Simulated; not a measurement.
**1T-SnBr2 monolayer in a perpendicular field**

Wanted: the out-of-plane response of the 1T-SnBr2 monolayer. A positive field points along +c.

Method: plane-wave DFT, PBE-D3(BJ), built-in PAW, in the first sound run; inputs show where later runs differ.

### 1. Set-up

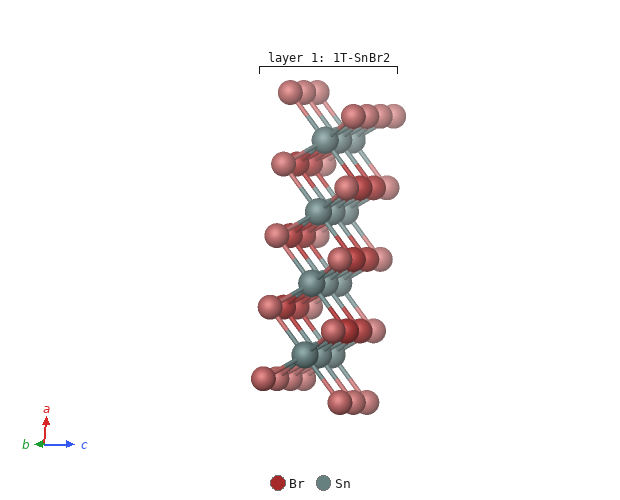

Start, viewed from the side, with the c axis across the page; bromine red, tin teal. 3×2×1 cells are drawn. Some periodic images of atoms are drawn too.

The cell holds 3 atoms: 2 Br and 1 Sn. Its edges and angles: a = 3.534 Å, b = 3.534 Å, c = 37.027 Å, α = 90.0°, β = 90.0°, γ = 120.0°. Vacuum lies along c.

### 2. Relaxing the slab

The starting cell is a guess, so the in-plane lattice and the atoms are relaxed first, with the slab cut off from its images along the normal.

Contents of input.yaml:

```yaml
crystal:
  lattice:
    - [3.534353, 0.0, 0.0]
    - [-1.7671765, 3.0608394839, 0.0]
    - [0.0, 0.0, 37.026718713]
  atoms:
    - { symbol: Br, position: [0.6666666667, 0.3333333333, 0.4591279106] }
    - { symbol: Sn, position: [0.0, 0.0, 0.5] }
    - { symbol: Br, position: [0.3333333333, 0.6666666667, 0.5408720894] }
  periodic: [true, true, false]
kpoints:
  mp_grid: { grid: [12, 12, 1] }
hamiltonian:
  xc: pbe
  dispersion: d3bj
scf:
  occupations: { method: fermi_dirac, width: 0.05 }
  convergence: { dr2_threshold: 1.0e-09 }
relax:
  f_tol: 0.004
  max_steps: 90
  cell: {}
output:
  write_potential: true
  write_density: true
  volumetric_format: npy
```

On the command line:

```console
> dft run input.yaml --threads 4 --pin off --max-ram 6144MiB --backend cpu --events-out ev --progress --plain --runs-dir out
```

Numbers of over 12 decimals in the logs are rounded to 6 here.

The program printed:

```text
Warning: relax.cell: scf.convergence.dr2_threshold = 1e-9 eV is looser than the 1.76787349071e-10 eV advised for a relaxation that steers and ends on the stress (1e-10 eV for each atom of the cell: 3, times the square of relax.cell.stress_2d_tol = 0.05 N/m over 13.0 Å (the atoms' height at the walk's start and 5 Å past either face), 3.838e-2 GPa, over a crystal's default 0.05). What an SCF threshold leaves in a stress goes as its square root, and in the free energy as the threshold itself, and one threshold admits the most on a small cell: [figures from the program's tests cut] Set scf.convergence.dr2_threshold to 1.76787349071e-10 eV or tighter. [rest of the remark cut]
Engine: dft, x86_64-unknown-linux-gnu
Pseudopotentials: kind: paw
Pseudopotential: Br, paw, valence charge 7, recommended cutoff 420 eV (normal), Br.paw
Pseudopotential: Sn, paw, valence charge 14, recommended cutoff 420 eV (normal), Sn.paw
Functional definition: PBE
  parameter kappa = 0.804
  parameter beta = 0.066725
  exchange = pbe_x(kappa = kappa, mu = beta*pi^2/3)
  correlation = pbe_c(beta = beta)
Crystal: 3 atoms, lattice volume = 400.558 Å³
Basis set: ecut = 420 eV, 7749 PW (Γ), exchange–correlation on 48×48×500 points (8 copies of the dense FFT grid, shifted against one another)
Bands: 18, of which v1, the nominal top of the filled ones, is band 14 counted from 1 (13 counted from 0)
Symmetry: 12 space group operations
Space group: P-3m1 (ITA 164), of the structure as read, at distance tolerance 7.4e-5 Å
k-points: 19 of 144
Non-local potential: Br, projectors of the file, l = 0: 2, l = 1: 2, l = 2: 2
Non-local potential: Sn, projectors of the file, l = 0: 2, l = 1: 2, l = 2: 2, l = 3: 2
PAW form: soft (Blöchl's): semilocal exchange-correlation on the pseudo side does not see the compensation charge
PAW one-centre angular grid: Br, 110 points (default); XC on 64 Gauss nodes
PAW one-centre angular grid: Sn, 590 points (default); XC on 64 Gauss nodes
Initial density: superposition of atomic densities (neutral atoms: chi_scale 0, normalization atom), corrected by the library's trained network
Initial wavefunctions: pseudopotential atomic-orbital guess
Functional: x = pbe(κ = 0.804, μ = 0.219515), c = pbe(β = 0.066725)
SCF iter   1: F=—  HF=-11589.462739 eV  |F-HF|=—  |Δ(HF+E_count)|=         —  Δρ=1.92e-3  dr2=3.86e-2  ethr=1.77e-3  ⟨swp⟩=17.7  Hψ=3794  notcnv=0
preconditioner: auto → Resta (q_TF=auto, 1.751 Å⁻¹)  ε∞=1.6  [insulator: Δε(μ)=0.914 eV  Ē_g=8.898 eV  σ=0.050 eV  W_gap=1.00  n_scr=20 (ndim 8)  ℏωp=6.9 eV  f_vac=0.807  D(μ)=0.00/eV (n_scr^D=0)  ε∞_Penn≈1.6  vacuum switching on, ρ_ref=5.7e-3 e/Å³]
SCF iter   2: F=—  HF=-11589.454974 eV  |F-HF|=—  |Δ(HF+E_count)|=   7.76e-3  Δρ=1.08e-3  dr2=3.53e-3  ethr=1.38e-4  ⟨swp⟩=4.5  Hψ=1051  notcnv=0
SCF iter   3: F=—  HF=-11589.455220 eV  |F-HF|=—  |Δ(HF+E_count)|=   2.46e-4  Δρ=5.42e-4  dr2=9.04e-4  ethr=1.26e-5  ⟨swp⟩=3.6  Hψ=733  notcnv=0
SCF iter   4: F=—  HF=-11589.455463 eV  |F-HF|=—  |Δ(HF+E_count)|=   2.43e-4  Δρ=7.16e-5  dr2=4.44e-5  ethr=3.23e-6  ⟨swp⟩=3.3  Hψ=641  notcnv=0
SCF iter   5: F=—  HF=-11589.455477 eV  |F-HF|=—  |Δ(HF+E_count)|=   1.39e-5  Δρ=2.01e-5  dr2=1.28e-6  ethr=1.59e-7  ⟨swp⟩=3.3  Hψ=743  notcnv=0
SCF iter   6: F=—  HF=-11589.455465 eV  |F-HF|=—  |Δ(HF+E_count)|=   1.20e-5  Δρ=2.31e-6  dr2=3.04e-8  ethr=4.56e-9  ⟨swp⟩=3.4  Hψ=777  notcnv=0
SCF iter   7: F=-11589.455465 eV  HF=-11589.455465 eV  |F-HF|=3.73e-10  |Δ(HF+E_count)|=   1.23e-9  Δρ=5.92e-7  dr2=9.08e-10  ethr=3.57e-12  ⟨swp⟩=11.8  Hψ=3654  notcnv=0
SCF 1 converged in 7 iterations: F = -11589.455465 eV  dr2 = 9.08e-10
  greatest PAW one-centre occupation: 0.994 electrons in one spin orbital (limit 2), on the Sn atom at site 1 (counted from 0), in its partial waves of l = 2
relax step   1: F+E_penalty+E_count = -11589.45546539 eV  Δ(F+E_penalty+E_count) = +0.000e0 eV  max|allowed force component| = 5.592e0 eV/Å  Δτ_max = 0.0000 Å  P = +28.456 N/m  Ω = 400.558 Å³  fix = [c, alpha, beta]  reactions: c +0.000 N/m  (7 SCF iters, accepted)
Crystal: 3 atoms, lattice volume = 411.179 Å³
Basis set: ecut = 420 eV, 7917 PW (Γ), exchange–correlation on 48×48×500 points (8 copies of the dense FFT grid, shifted against one another)
Initial density: handed on by an earlier stage of this run
Initial wavefunctions: those handed on with the density
iter 1 solved again at ethr=4.47e-4 eV; its pass at ethr=3.10e-3 eV (dr2=1.25e-1 eV) is discarded
SCF iter   1: F=—  HF=-11591.569480 eV  |F-HF|=—  |Δ(HF+E_count)|=         —  Δρ=2.96e-3  dr2=1.23e-1  ethr=4.47e-4  ⟨swp⟩=2.1  Hψ=2954  notcnv=0
preconditioner: auto → Resta (q_TF=auto, 1.743 Å⁻¹)  ε∞=1.5  [insulator: Δε(μ)=1.831 eV  Ē_g=10.701 eV  σ=0.050 eV  W_gap=1.00  n_scr=20 (ndim 8)  ℏωp=7.7 eV  f_vac=0.796  D(μ)=0.00/eV (n_scr^D=0)  ε∞_Penn≈1.5  vacuum switching on, ρ_ref=8.3e-3 e/Å³]
SCF iter   2: F=—  HF=-11591.546672 eV  |F-HF|=—  |Δ(HF+E_count)|=   2.28e-2  Δρ=1.27e-3  dr2=2.25e-2  ethr=4.39e-4  ⟨swp⟩=3.8  Hψ=676  notcnv=0
SCF iter   3: F=—  HF=-11591.542328 eV  |F-HF|=—  |Δ(HF+E_count)|=   4.34e-3  Δρ=7.15e-4  dr2=1.35e-3  ethr=8.04e-5  ⟨swp⟩=2.6  Hψ=693  notcnv=0
SCF iter   4: F=—  HF=-11591.542816 eV  |F-HF|=—  |Δ(HF+E_count)|=   4.88e-4  Δρ=1.37e-4  dr2=8.35e-5  ethr=4.81e-6  ⟨swp⟩=2.9  Hψ=717  notcnv=0
SCF iter   5: F=—  HF=-11591.542811 eV  |F-HF|=—  |Δ(HF+E_count)|=   4.51e-6  Δρ=3.34e-5  dr2=4.02e-6  ethr=2.98e-7  ⟨swp⟩=3.1  Hψ=746  notcnv=0
SCF iter   6: F=—  HF=-11591.542812 eV  |F-HF|=—  |Δ(HF+E_count)|=   3.08e-7  Δρ=5.23e-6  dr2=1.57e-7  ethr=1.44e-8  ⟨swp⟩=3.2  Hψ=707  notcnv=0
SCF iter   7: F=—  HF=-11591.542799 eV  |F-HF|=—  |Δ(HF+E_count)|=   1.29e-5  Δρ=1.21e-6  dr2=4.52e-9  ethr=5.60e-10  ⟨swp⟩=3.4  Hψ=768  notcnv=0
SCF iter   8: F=-11591.542799 eV  HF=-11591.542799 eV  |F-HF|=6.37e-11  |Δ(HF+E_count)|=   4.79e-9  Δρ=2.62e-7  dr2=2.80e-10  ethr=3.57e-12  ⟨swp⟩=13.1  Hψ=3095  notcnv=0
SCF 2 converged in 8 iterations: F = -11591.542799 eV  dr2 = 2.80e-10
  greatest PAW one-centre occupation: 0.993 electrons in one spin orbital (limit 2), on the Sn atom at site 1 (counted from 0), in its partial waves of l = 2
relax step   2: F+E_penalty+E_count = -11591.54279869 eV  Δ(F+E_penalty+E_count) = -2.087e0 eV  max|allowed force component| = 3.138e0 eV/Å  Δτ_max = 0.1952 Å  P = +16.618 N/m  Ω = 411.179 Å³  energy of the carried Pulay correction = -6.922e-4 eV  fix = [c, alpha, beta]  reactions: c +0.000 N/m  (8 SCF iters, accepted)
Crystal: 3 atoms, lattice volume = 441.112 Å³
[...]
[... from here on, the SCF cycles and remarks between the steps are left out ...]
relax step   4: F+E_penalty+E_count = -11593.17816681 eV  Δ(F+E_penalty+E_count) = -3.425e-1 eV  max|allowed force component| = 2.080e-1 eV/Å  Δτ_max = 0.0075 Å  P = +3.358 N/m  Ω = 483.013 Å³  energy of the carried Pulay correction = -4.939e-3 eV  fix = [c, alpha, beta]  reactions: c +0.000 N/m  (8 SCF iters, accepted)
relax step   5: F+E_penalty+E_count = -11593.33322994 eV  Δ(F+E_penalty+E_count) = -1.551e-1 eV  max|allowed force component| = 3.731e-2 eV/Å  Δτ_max = 0.0479 Å  P = +1.176 N/m  Ω = 526.943 Å³  energy of the carried Pulay correction = -7.216e-3 eV  fix = [c, alpha, beta]  reactions: c +0.000 N/m  (8 SCF iters, accepted)
relax step   6: F+E_penalty+E_count = -11593.37109855 eV  Δ(F+E_penalty+E_count) = -3.787e-2 eV  max|allowed force component| = 9.881e-2 eV/Å  Δτ_max = 0.0622 Å  P = -0.157 N/m  Ω = 563.343 Å³  energy of the carried Pulay correction = -8.949e-3 eV  fix = [c, alpha, beta]  reactions: c -0.000 N/m  (8 SCF iters, accepted)
relax step   7: F+E_penalty+E_count = -11593.37268937 eV  Δ(F+E_penalty+E_count) = -1.591e-3 eV  max|allowed force component| = 5.987e-2 eV/Å  Δτ_max = 0.0134 Å  P = -0.123 N/m  Ω = 565.235 Å³  energy of the carried Pulay correction = -9.035e-3 eV  fix = [c, alpha, beta]  reactions: c -0.000 N/m  (7 SCF iters, accepted)
relax step   8: F+E_penalty+E_count = -11593.37354606 eV  Δ(F+E_penalty+E_count) = -8.567e-4 eV  max|allowed force component| = 3.402e-3 eV/Å  Δτ_max = 0.0145 Å  P = +0.004 N/m  Ω = 565.679 Å³  energy of the carried Pulay correction = -9.056e-3 eV  fix = [c, alpha, beta]  reactions: c +0.000 N/m  (6 SCF iters, accepted)
relax step   9: F+E_penalty+E_count = -11593.40845164 eV  Δ(F+E_penalty+E_count) = -3.491e-2 eV  max|allowed force component| = 5.536e-3 eV/Å  Δτ_max = 0.0000 Å  P = +0.518 N/m  Ω = 565.679 Å³  fix = [c, alpha, beta]  reactions: c +0.000 N/m  stress off target by 5.18e-1 N/m on what of the cell is left free  SCF on the basis re-selected at this cell (its energy is not comparable with the rows above)  (6 SCF iters)
relax step  10: F+E_penalty+E_count = -11593.41842322 eV  Δ(F+E_penalty+E_count) = -9.972e-3 eV  max|allowed force component| = 2.722e-3 eV/Å  Δτ_max = 0.0365 Å  P = +0.193 N/m  Ω = 582.499 Å³  energy of the carried Pulay correction = -3.194e-4 eV  fix = [c, alpha, beta]  reactions: c +0.000 N/m  (7 SCF iters, accepted)
relax step  11: F+E_penalty+E_count = -11593.42005241 eV  Δ(F+E_penalty+E_count) = -1.629e-3 eV  max|allowed force component| = 1.063e-3 eV/Å  Δτ_max = 0.0227 Å  P = +0.007 N/m  Ω = 592.960 Å³  energy of the carried Pulay correction = -5.222e-4 eV  fix = [c, alpha, beta]  reactions: c +0.000 N/m  (7 SCF iters, accepted)
iter 1 solved again at ethr=2.10e-6 eV; its pass at ethr=3.10e-3 eV (dr2=5.88e-4 eV) is discarded
SCF iter   1: F=—  HF=-11593.420677 eV  |F-HF|=—  |Δ(HF+E_count)|=         —  Δρ=1.44e-5  dr2=2.02e-7  ethr=2.10e-6  ⟨swp⟩=4.6  Hψ=4206  notcnv=0
eigensolver tolerance schedule: the retry pair's looser diagonalisation over-reported the residual by 2917.16 of it (diagonalisation noise at an unbounded share of the residual, at the tolerance the schedule requests for it); recorded, not acted on — ethr = c·dr2/N_el stays at c = 1.0e-1
preconditioner: auto → Resta (q_TF=auto, 1.640 Å⁻¹)  ε∞=1.5  [insulator: Δε(μ)=2.271 eV  Ē_g=9.480 eV  σ=0.050 eV  W_gap=1.00  n_scr=18 (ndim 8)  ℏωp=6.5 eV  f_vac=0.803  D(μ)=0.00/eV (n_scr^D=0)  ε∞_Penn≈1.5  vacuum switching on, ρ_ref=6.5e-3 e/Å³]
SCF iter   2: F=—  HF=-11593.420534 eV  |F-HF|=—  |Δ(HF+E_count)|=   1.43e-4  Δρ=6.72e-6  dr2=4.64e-8  ethr=7.20e-10  ⟨swp⟩=4.4  Hψ=1066  notcnv=0
SCF iter   3: F=—  HF=-11593.420534 eV  |F-HF|=—  |Δ(HF+E_count)|=   1.83e-7  Δρ=2.21e-6  dr2=4.88e-9  ethr=1.66e-10  ⟨swp⟩=2.7  Hψ=649  notcnv=0
SCF iter   4: F=—  HF=-11593.420534 eV  |F-HF|=—  |Δ(HF+E_count)|=   2.79e-8  Δρ=2.98e-7  dr2=1.57e-9  ethr=3.57e-12  ⟨swp⟩=16.5  Hψ=3024  notcnv=0
SCF iter   5: F=-11593.420534 eV  HF=-11593.420534 eV  |F-HF|=2.55e-11  |Δ(HF+E_count)|=  2.33e-10  Δρ=8.90e-8  dr2=1.78e-11  ethr=3.57e-12  ⟨swp⟩=9.0  Hψ=1953  notcnv=0
SCF 12 converged in 5 iterations: F = -11593.420534 eV  dr2 = 1.78e-11
relax step  12: F+E_penalty+E_count = -11593.42053388 eV  Δ(F+E_penalty+E_count) = -4.815e-4 eV  max|allowed force component| = 1.190e-3 eV/Å  Δτ_max = 0.0000 Å  P = +0.005 N/m  Ω = 592.960 Å³  fix = [c, alpha, beta]  reactions: c +0.000 N/m  stress off target by 5.17e-3 N/m on what of the cell is left free  SCF on the basis re-selected at this cell (its energy is not comparable with the rows above)  (5 SCF iters)
basis re-selected at this cell: Δ(F+E_penalty+E_count) = -4.815e-4 eV, ΔP = -0.002 N/m vs the last step (what re-selecting the basis moved, of the pressure what is left beyond the Pulay correction that the steps carried, after the strain that the cell walked since its last selection, with what the two solves' SCF thresholds leave and, on support functions, any second-order correction that the steps lacked; it is no m [...]
WARN: The output density's exchange-correlation potential varies sharply where the density is thin. Do not read a vacuum level from v_tot or v_xc, or from such a field of the output density. On a cell that repeats whose density bears no net charge and no dipole along the vacuum's axis use v_es (v_loc + v_h of the components); under efield.dipole_correction with no amplitude use v_es + v_field, which holds any externa [...]
SCF converged after 5 iterations
Free energy (F): -11593.420534 eV
Harris-Foulkes:  -11593.420534 eV  (|F-HF|=2.55e-11)
Internal energy: -11593.420534 eV  (E = F + TS)
E sigma→0 (E₀):  -11593.420534 eV
Fermi energy:    -5.254353 eV
--- Per-component energies (eV) ---
  E_band       = -476.534320
  E_kinetic    = 449.476575
  E_local      = -35873.374899  (includes V_loc(G=0)·N_el)
  E_nonlocal   = 107.183000
  E_hartree    = 17755.912264
  E_xc         = -911.468810
  E_vxc        = -302.307425  (∫ρ·V_xc dr)
  E_paw        = -8624.078958  (= ΣΔE_a)
  E_vpaw       = -369.336222  (= ΣTr[D̂ρ^β])
  E_aug_tail   = -0.000001  (compensation charges beyond the density's cutoff)
  E_ewald      = 15503.446452
  E_disp       = -0.516158  (pairwise vdW)
  E_smearing   = -0.000000  (= −TS)
  E_closure    = 0.000000  (closes the sum)
  Σ components = -11593.420534   (vs F -11593.420534, Δ=0.00e0)
--- Forces (eV/Å), atoms counted from 1 ---
  atom   1  Br     0.00000000     0.00000000     0.00119004
  atom   2  Sn     0.00000000     0.00000000     0.00000000
  atom   3  Br    -0.00000000    -0.00000000    -0.00119004
  max |Σ_I F_I| component: 3.70e-17 eV/Å
--- 2D stress c σ (N/m, compression-positive) ---
        0.005172       0.000000       0.000000
       -0.000000       0.005172      -0.000000
        0.000000      -0.000000       0.000000
  P = ½ c Tr σ = 0.0052 N/m
--- Band table (eV; the first three rows and the last of 19) ---
  k-point 0: bands = [... 10 lower, -8.0314, -7.9001, -7.9001, -6.9167, -4.2067, -2.7163, -2.7163, -0.5311]
  k-point 1: bands = [... 10 lower, -8.1137, -8.0099, -7.8605, -6.7632, -3.9971, -2.8296, -2.6573, -0.4021]
  k-point 2: bands = [... 10 lower, -8.3140, -8.0736, -7.8437, -6.5659, -3.6110, -2.8904, -2.5122, -0.2256]
  k-point 18: bands = [... 10 lower, -9.2358, -8.0817, -8.0817, -6.4779, -2.5334, -2.5334, -1.8449, 1.2782]
--- Relaxed structure (10 steps of the walk, 10 accepted, 2 SCFs on fresh bases) ---
  F+E_penalty+E_count = -11593.42053388 eV   max|allowed force component| = 1.190e-3 eV/Å   (the final SCF, on the basis selected at the relaxed cell)
  cell:  # Å, volume = 592.9596 Å³
    - [4.300210, 0.0, 0]
    - [-2.150105, 3.724091, 0]
    - [0, 0, 37.026718713]
  atoms:
    - { symbol: Br, position: [0.666667, 0.333333, 0.454123] }
    - { symbol: Sn, position: [0, 0, 0.5] }
    - { symbol: Br, position: [0.333333, 0.666667, 0.545877] }
```

Elapsed: 25 s, on 4 threads of Intel Xeon Platinum 8488C (Sapphire Rapids), shared host; peak memory 0.96 GiB.

Relaxation path:

```csv
step,energy less that of the first step (eV),largest force component (eV/Å),volume (Å³)
1,0.0000,5.5915,400.56
2,-2.0873,3.1384,411.18
3,-3.3802,0.7768,441.11
4,-3.7227,0.2080,483.01
5,-3.8778,0.0373,526.94
6,-3.9156,0.0988,563.34
7,-3.9172,0.0599,565.24
8,-3.9181,0.0034,565.68
9*,-3.9530,0.0055,565.68
10,-3.9630,0.0027,582.50
11,-3.9646,0.0011,592.96
12*,-3.9651,0.0012,592.96
```

Relaxation steps marked * repeat the geometry before them on a plane-wave basis chosen anew for their cell, so energy and pressure can jump there.

The run keeps the 12 symmetry operations that it works with, so distortions that break them were not tested.

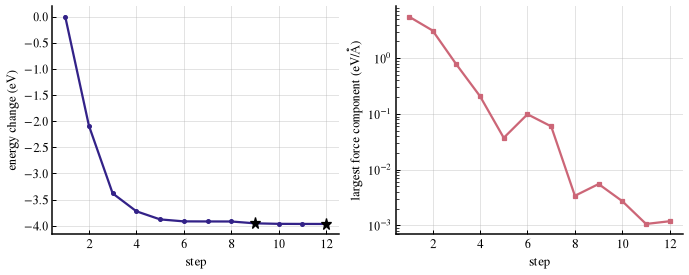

Energy and largest force along the relaxation. Stars mark steps on a basis chosen anew.

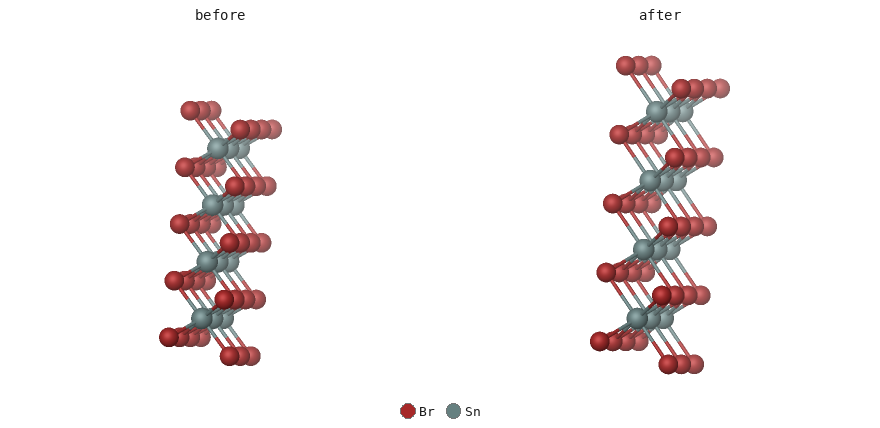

Before and after, at one scale.

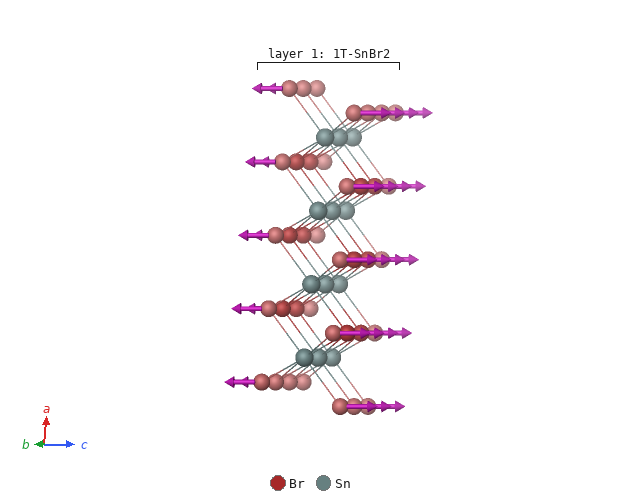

Displacements in the relaxation, exaggerated, measured against the changing cell; the longest in the cell stands for 0.19 Å. 3×2×1 cells are drawn. Some periodic images of atoms are drawn too.

```csv
cell as run,before,after,change
a (Å),3.534,4.300,+21.7 %
b (Å),3.534,4.300,+21.7 %
```

The atoms that moved most (Å, along periodic axes as changes of fractional coordinates times the final cell, across vacuum about the mean position):

```csv
atom,dx,dy,dz,length
Br1,0.000,0.000,-0.185,0.185
Br3,0.000,0.000,0.185,0.185
```

The relaxed structure:

```xyz
3
Lattice="4.3002 0.0000 0.0000 -2.1501 3.7241 0.0000 0.0000 0.0000 37.0267" Properties=species:S:1:pos:R:3
Br    2.1501    1.2414   16.8147
Sn    0.0000    0.0000   18.5134
Br    0.0000    2.4827   20.2120
```

Numbers from this step:

```yaml
gap_on_the_k_mesh: 2.271 eV
```

The lattice constant a goes from 3.534 to 4.300 Å.

[end of part 1 of 4]

[Logs are printed without paths, hosts, clocks, repeated set-up lines and the standing remarks that a program may print on its own settings, such as how far it seeks lower states.]

[Hosts, paths, dates, database ids (printed as entryN), source tags and the programs' standing remarks are cut or masked in the printed files.]

[Maps of the electrostatic potential energy from the program leave out the sawtooth potential of an applied field or a dipole correction, so their vacuum need not be flat; planar profiles and work functions include it.]
